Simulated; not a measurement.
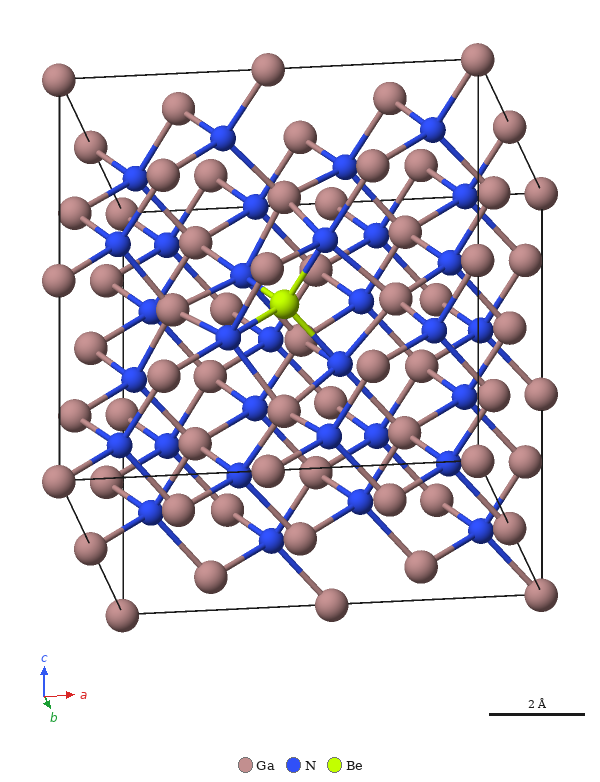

The structure as given in the input (ball-and-stick view of the cell of the calculation, seen at an oblique angle). Near neighbours in the crystal (not all of them lie inside the picture): Ga has 4 N at 1.90 to 2.08 Å; N has 4 Ga at 1.90 to 1.97 Å; N has 1 Be at 1.80 to 1.81 Å and 4 Ga at 2.00 to 2.08 Å; Be has 4 N at 1.80 to 1.81 Å.

Ga32BeN32 (charge +2): single-point calculation (part 1 of 2)

System: Ga32BeN32 (defect cell, 65 atoms in the cell, total charge +2).
Method: DFT, HSE06, PAW, plane waves (unnamed code).

Input:
```yaml
crystal:
  lattice:
    - [8.996242, 0.000000, 0.000000]
    - [0.000000, 8.996242, 0.000000]
    - [0.000000, 0.000000, 8.996242]
  atoms:
    - { symbol: Ga, position: [0.998047, 0.001745, 0.998080] }
    - { symbol: Ga, position: [0.998084, 0.000358, 0.498052] }
    - { symbol: Ga, position: [0.998100, 0.503679, 0.998133] }
    - { symbol: Ga, position: [0.998207, 0.505085, 0.498117] }
    - { symbol: Ga, position: [0.498022, 0.000360, 0.998118] }
    - { symbol: Ga, position: [0.497918, 0.986598, 0.497948] }
    - { symbol: Ga, position: [0.498087, 0.505084, 0.998240] }
    - { symbol: Ga, position: [0.498133, 0.519369, 0.498163] }
    - { symbol: Ga, position: [0.245710, 0.252699, 0.998121] }
    - { symbol: Ga, position: [0.231854, 0.252546, 0.497920] }
    - { symbol: Ga, position: [0.247088, 0.752695, 0.998070] }
    - { symbol: Ga, position: [0.245709, 0.752751, 0.498035] }
    - { symbol: Ga, position: [0.750423, 0.252774, 0.998244] }
    - { symbol: Ga, position: [0.764603, 0.252781, 0.498168] }
    - { symbol: Ga, position: [0.749004, 0.752734, 0.998141] }
    - { symbol: Ga, position: [0.750421, 0.752860, 0.498139] }
    - { symbol: Ga, position: [0.248740, 0.003402, 0.248770] }
    - { symbol: Ga, position: [0.247350, 0.001975, 0.748790] }
    - { symbol: Ga, position: [0.247290, 0.503464, 0.247323] }
    - { symbol: Ga, position: [0.248832, 0.502147, 0.747499] }
    - { symbol: Ga, position: [0.748757, 0.001974, 0.247380] }
    - { symbol: Ga, position: [0.747468, 0.003485, 0.747502] }
    - { symbol: Ga, position: [0.747468, 0.502146, 0.248864] }
    - { symbol: Ga, position: [0.748909, 0.503548, 0.748941] }
    - { symbol: Ga, position: [0.998087, 0.252699, 0.245740] }
    - { symbol: Ga, position: [0.998212, 0.252774, 0.750456] }
    - { symbol: Ga, position: [0.998036, 0.752695, 0.247120] }
    - { symbol: Ga, position: [0.998107, 0.752734, 0.749036] }
    - { symbol: Ga, position: [0.497889, 0.252547, 0.231886] }
    - { symbol: Ga, position: [0.498137, 0.252782, 0.764635] }
    - { symbol: Ga, position: [0.498005, 0.752751, 0.245741] }
    - { symbol: Ga, position: [0.498108, 0.752859, 0.750453] }
    - { symbol: N, position: [0.124100, 0.127681, 0.124132] }
    - { symbol: N, position: [0.120495, 0.125933, 0.624685] }
    - { symbol: N, position: [0.123027, 0.627698, 0.123059] }
    - { symbol: N, position: [0.124305, 0.626546, 0.623127] }
    - { symbol: N, position: [0.624654, 0.125934, 0.120528] }
    - { symbol: N, position: [0.613632, 0.136850, 0.613665] }
    - { symbol: N, position: [0.623095, 0.626545, 0.124337] }
    - { symbol: N, position: [0.624934, 0.630387, 0.624965] }
    - { symbol: N, position: [0.371279, 0.379306, 0.120539] }
    - { symbol: N, position: [0.382235, 0.368233, 0.613680] }
    - { symbol: N, position: [0.373015, 0.878764, 0.124117] }
    - { symbol: N, position: [0.371302, 0.875170, 0.624668] }
    - { symbol: N, position: [0.871893, 0.377764, 0.124327] }
    - { symbol: N, position: [0.875722, 0.379564, 0.624949] }
    - { symbol: N, position: [0.873009, 0.877711, 0.123083] }
    - { symbol: N, position: [0.871896, 0.878956, 0.623141] }
    - { symbol: N, position: [0.382299, 0.136870, 0.382332] }
    - { symbol: N, position: [0.371309, 0.125956, 0.875664] }
    - { symbol: N, position: [0.371287, 0.630307, 0.371319] }
    - { symbol: N, position: [0.373183, 0.626593, 0.871950] }
    - { symbol: N, position: [0.875631, 0.125956, 0.371341] }
    - { symbol: N, position: [0.871925, 0.127841, 0.871956] }
    - { symbol: N, position: [0.871918, 0.626594, 0.373215] }
    - { symbol: N, position: [0.873115, 0.627770, 0.873147] }
    - { symbol: N, position: [0.120506, 0.379305, 0.371311] }
    - { symbol: N, position: [0.124296, 0.377764, 0.871924] }
    - { symbol: N, position: [0.124086, 0.878764, 0.373046] }
    - { symbol: N, position: [0.123052, 0.877711, 0.873041] }
    - { symbol: N, position: [0.613650, 0.368233, 0.382268] }
    - { symbol: N, position: [0.624917, 0.379564, 0.875753] }
    - { symbol: N, position: [0.624636, 0.875171, 0.371334] }
    - { symbol: N, position: [0.623108, 0.878955, 0.871930] }
    - { symbol: Be, position: [0.498608, 0.253666, 0.498640] }
  symmetry: { detect: false }
kpoints:
  mp_grid: { grid: [1, 1, 1], shift: [0.25, 0.25, 0.25] }
hamiltonian:
  xc: hse06
total_charge: 2
scf:
  occupations: { method: fermi_dirac, width: 0.01 }
output:
  forces: true
  eigenvalues: true
  populations: true
  charged_corrections: { epsilon: 9.7 }
  eigenstates: { kpoints: [[0.25, 0.25, 0.25]], e_range: [-6.0, 6.0], localisation: true }
```

Hardware: 8 threads of Arm Neoverse-V1, 18 GiB of memory available, shared host.

Command:
```bash
dft run in.yaml --threads 8 --pin off --max-ram 17100MiB --runs-dir r --events-out ev --progress --plain
```

Log:
```
Pseudopotentials: kind: paw
Functional definition: HSE06
  parameter a = 0.25
  parameter omega = 0.11/bohr
  exchange = pbe_x - a*pbe_x_sr(omega) + a*exact_x_sr(omega)
  correlation = pbe_c
Crystal: 65 atoms, lattice volume = 728.087 Å³
Basis set: ecut = 420 eV, 14147 PW (Γ), exchange–correlation on 128×128×128 points (8 copies of the dense FFT grid, shifted against one another)
Bands: 353, of which v1, the nominal top of the filled ones, is band 288 counted from 1 (287 counted from 0)
Symmetry: 1 space group operations
k-points: 1
Non-local potential: Ga, projectors of the file, l = 0: 2, l = 1: 2, l = 2: 3, l = 3: 1
Non-local potential: N, projectors of the file, l = 0: 2, l = 1: 2, l = 2: 1
Non-local potential: Be, projectors of the file, l = 0: 2, l = 1: 2, l = 2: 1
PAW form: soft (Blöchl's): semilocal exchange-correlation on the pseudo side does not see the compensation charge
PAW frozen core: Ga, regenerated for the run's functional, and the local potential with it (the file was generated under x = pbe(κ = 0.804, μ = 0.2195149727645171), c = pbe(β = 0.06672455060314922))
PAW frozen core: N, regenerated for the run's functional, and the local potential with it (the file was generated under x = pbe(κ = 0.804, μ = 0.2195149727645171), c = pbe(β = 0.06672455060314922))
PAW frozen core: Be, regenerated for the run's functional, and the local potential with it (the file was generated under x = pbe(κ = 0.804, μ = 0.2195149727645171), c = pbe(β = 0.06672455060314922))
PAW one-centre angular grid: Ga, 590 points (default); XC on 64 Gauss nodes
PAW one-centre angular grid: N, 110 points (default); XC on 64 Gauss nodes
PAW one-centre angular grid: Be, 110 points (default); XC on 64 Gauss nodes
Initial density: superposition of atomic densities (neutral atoms scaled as one to the charged cell's electrons: chi_scale 0, normalization atom), corrected by the library's trained network
Initial wavefunctions: pseudopotential atomic-orbital guess
Functional: x = pbe(κ = 0.804, μ = 0.2195149727645171), c = pbe(β = 0.06672455060314922), warm-up for x = pbe(κ = 0.804, μ = 0.2195149727645171) + 0.25 (exact − pbe) at short range (hse, ω = 0.20786987370883472 Å⁻¹), c = pbe(β = 0.06672455060314922); HSE06 as pw.x's `hse` composes it (authors' and Libxc's form: `xc: wpbeh`)
SCF iter   1: F=—  HF=-133487.419374 eV  |F-HF|=—  |Δ(HF+E_count)|=         —  Δρ=1.63e-2  dr2=1.13e0  ethr=1.77e-3  ⟨swp⟩=20.0  Hψ=1612  notcnv=1
preconditioner: auto → none  [insulator: Δε(μ)=3.086 eV  Ē_g=16.870 eV  σ=0.010 eV  W_gap=1.00  n_scr=250 (ndim 8)  ℏωp=33.0 eV  f_vac=0.001  D(μ)=0.00/eV (n_scr^D=0)]
iter 2 solved again at ethr=3.85e-6 eV; its pass at ethr=1.97e-4 eV (dr2=2.22e-2 eV) is discarded
SCF iter   2: F=—  HF=-133486.951051 eV  |F-HF|=—  |Δ(HF+E_count)|=   4.68e-1  Δρ=2.07e-3  dr2=2.24e-2  ethr=3.85e-6  ⟨swp⟩=6.0  Hψ=1876  notcnv=0  defer=2
SCF iter   3: F=—  HF=-133486.913437 eV  |F-HF|=—  |Δ(HF+E_count)|=   3.76e-2  Δρ=1.58e-3  dr2=1.07e-2  ethr=3.85e-6  ⟨swp⟩=5.0  Hψ=1049  notcnv=0  defer=2
SCF iter   4: F=—  HF=-133486.914402 eV  |F-HF|=—  |Δ(HF+E_count)|=   9.65e-4  Δρ=2.45e-4  dr2=1.94e-4  ethr=1.86e-6  ⟨swp⟩=5.0  Hψ=970  notcnv=0  defer=2
SCF iter   5: F=-133486.916244 eV  HF=-133486.916428 eV  |F-HF|=1.84e-4  |Δ(HF+E_count)|=   2.03e-3  Δρ=1.29e-4  dr2=2.29e-4  ethr=3.37e-8  ⟨swp⟩=5.0  Hψ=1153  notcnv=0  defer=2
SCF 1 stopped early in 5 iterations: F = -133486.916244 eV  dr2 = 2.29e-4
  greatest PAW one-centre occupation: 0.995 electrons in one spin orbital (limit 2), on the Ga atom at site 22 (counted from 0), in its partial waves of l = 2
Initial density: handed on by an earlier stage of this run
Initial wavefunctions: those handed on with the density
Functional: x = pbe(κ = 0.804, μ = 0.2195149727645171) + 0.25 (exact − pbe) at short range (hse, ω = 0.20786987370883472 Å⁻¹), c = pbe(β = 0.06672455060314922); HSE06 as pw.x's `hse` composes it (authors' and Libxc's form: `xc: wpbeh`)
Exchange kernel: α = 0.2500, screened, ω = 0.2079 Å⁻¹, Wigner–Seitz truncation, v(0) = 849.7016 eV·Å³, q-mesh 1×1×1, nearest image of the exchange supercell L = 9.00 Å, pair-density grid 45×45×45, without the augmentation charges, whose exchange is taken in its separable form (sized by the pseudopotential files, 64×64×64 at the most), smooth part of the exchange summed in real space on grids 48×60
Frozen-core exchange: fock
SCF iter   1: F=—  HF=-133503.128797 eV  |F-HF|=—  |Δ(HF+E_count)|=         —  Δρ=1.77e-2  dr2=9.22e-1  ethr=3.98e-7  ⟨swp⟩=13.0  Hψ=2003  notcnv=0
preconditioner: auto → none  [insulator: Δε(μ)=4.318 eV  Ē_g=19.665 eV  σ=0.010 eV  W_gap=1.00  n_scr=250 (ndim 8)  ℏωp=33.0 eV  f_vac=0.002  D(μ)=0.00/eV (n_scr^D=0)]
SCF iter   2: F=—  HF=-133502.667343 eV  |F-HF|=—  |Δ(HF+E_count)|=   4.61e-1  Δρ=4.24e-3  dr2=9.52e-2  ethr=3.98e-7  ⟨swp⟩=5.0  Hψ=1559  notcnv=0
SCF iter   3: F=—  HF=-133502.918956 eV  |F-HF|=—  |Δ(HF+E_count)|=   2.52e-1  Δρ=4.33e-3  dr2=5.29e-2  ethr=3.98e-7  ⟨swp⟩=5.0  Hψ=1418  notcnv=0
SCF iter   4: F=—  HF=-133502.909929 eV  |F-HF|=—  |Δ(HF+E_count)|=   9.03e-3  Δρ=1.51e-3  dr2=9.02e-3  ethr=3.98e-7  ⟨swp⟩=4.0  Hψ=1218  notcnv=0
SCF iter   5: F=—  HF=-133502.910594 eV  |F-HF|=—  |Δ(HF+E_count)|=   6.65e-4  Δρ=6.19e-4  dr2=5.49e-3  ethr=3.98e-7  ⟨swp⟩=4.0  Hψ=992  notcnv=0
SCF iter   6: F=—  HF=-133502.914044 eV  |F-HF|=—  |Δ(HF+E_count)|=   3.45e-3  Δρ=3.24e-4  dr2=4.30e-4  ethr=3.98e-7  ⟨swp⟩=5.0  Hψ=1073  notcnv=0
SCF iter   7: F=-133502.913844 eV  HF=-133502.913848 eV  |F-HF|=4.37e-6  |Δ(HF+E_count)|=   1.96e-4  Δρ=4.19e-5  dr2=6.19e-5  ethr=6.55e-8  ⟨swp⟩=3.0  Hψ=907  notcnv=0
SCF 2 stopped early in 7 iterations: F = -133502.913844 eV  dr2 = 6.19e-5
  Residual-converged pass: ⟨swp⟩=4.0  Hψ=959  notcnv=0  max |occ|·‖R‖ = 6.5e-6 eV (tolerance 6.7e-6 eV)  dr2=6.19e-5  dr2_onsite=1.72e-6  max |Δocc| = 0.0e0
  greatest PAW one-centre occupation: 0.996 electrons in one spin orbital (limit 2), on the Ga atom at site 22 (counted from 0), in its partial waves of l = 2
hybrid outer 1: dexx = +2.858e-1 eV, tail = 6.81e-4 eV
SCF iter   1: F=—  HF=-133502.906512 eV  |F-HF|=—  |Δ(HF+E_count)|=         —  Δρ=1.33e-4  dr2=1.84e-4  ethr=5.91e-7  ⟨swp⟩=9.0  Hψ=962  notcnv=0
preconditioner: auto → none  [insulator: Δε(μ)=4.336 eV  Ē_g=19.486 eV  σ=0.010 eV  W_gap=1.00  n_scr=250 (ndim 8)  ℏωp=33.0 eV  f_vac=0.002  D(μ)=0.00/eV (n_scr^D=0)]
SCF iter   2: F=—  HF=-133502.906473 eV  |F-HF|=—  |Δ(HF+E_count)|=   3.97e-5  Δρ=2.65e-5  dr2=8.22e-6  ethr=3.01e-8  ⟨swp⟩=3.0  Hψ=797  notcnv=0
SCF iter   3: F=—  HF=-133502.906493 eV  |F-HF|=—  |Δ(HF+E_count)|=   2.08e-5  Δρ=2.70e-5  dr2=5.83e-6  ethr=8.52e-10  ⟨swp⟩=5.0  Hψ=1135  notcnv=0
SCF iter   4: F=—  HF=-133502.906492 eV  |F-HF|=—  |Δ(HF+E_count)|=   1.51e-6  Δρ=6.92e-6  dr2=1.93e-7  ethr=8.52e-10  ⟨swp⟩=3.0  Hψ=749  notcnv=0
SCF iter   5: F=—  HF=-133502.906492 eV  |F-HF|=—  |Δ(HF+E_count)|=   4.14e-7  Δρ=4.56e-6  dr2=1.56e-7  ethr=2.54e-11  ⟨swp⟩=7.0  Hψ=1107  notcnv=0  defer=2
SCF iter   6: F=-133502.906492 eV  HF=-133502.906492 eV  |F-HF|=1.16e-8  |Δ(HF+E_count)|=   3.01e-8  Δρ=1.17e-6  dr2=1.21e-8  ethr=2.54e-11  ⟨swp⟩=4.0  Hψ=728  notcnv=0  defer=2
SCF 3 converged in 6 iterations: F = -133502.906492 eV  dr2 = 1.21e-8
  Residual-converged pass: ⟨swp⟩=3.0  Hψ=879  notcnv=0  max |occ|·‖R‖ = 1.8e-6 eV (tolerance 2.5e-6 eV)  dr2=1.23e-8  dr2_onsite=6.90e-9  max |Δocc| = 0.0e0
  greatest PAW one-centre occupation: 0.996 electrons in one spin orbital (limit 2), on the Ga atom at site 19 (counted from 0), in its partial waves of l = 2
```

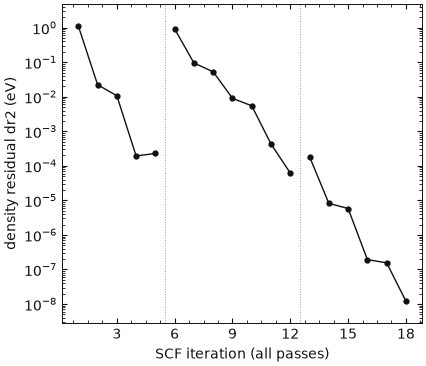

Convergence of the self-consistent field: density residual dr2 against the SCF iteration. The run starts with a semilocal functional; after that each stretch between dotted lines is one SCF of the hybrid functional between two exact rebuilds of the exchange operator by the outer loop. Early passes are stopped at a loose threshold. The passes take 5, 7 and 6 iterations.
